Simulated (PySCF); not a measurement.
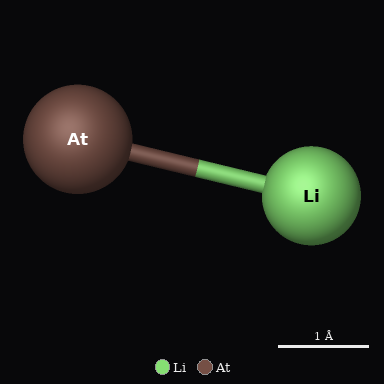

A diatomic species, drawn at its MP2/aug-cc-pVDZ(-PP) (UHF) bond length. The species has charge −1 and is a spin doublet. Singly occupied orbitals: σ↑. Program: PySCF 2.14.0; Li aug-cc-pVDZ, At aug-cc-pVDZ-PP with ECP60; scalar-relativistic core potentials.

Give the equilibrium distance and the harmonic wavenumber with M06-2X/aug-cc-pVDZ(-PP) (UKS); MN15/aug-cc-pVDZ(-PP) (UKS); MP2/aug-cc-pVDZ(-PP) (UHF); PBE0/aug-cc-pVDZ(-PP) (UKS).

The species is LiAt⁻.

```
                        level  r_e (Å)  ω_e (cm⁻¹)
M06-2X/aug-cc-pVDZ(-PP) (UKS)    2.618         349
  MN15/aug-cc-pVDZ(-PP) (UKS)    2.651         337
   MP2/aug-cc-pVDZ(-PP) (UHF)    2.683         322
  PBE0/aug-cc-pVDZ(-PP) (UKS)    2.669         328
```
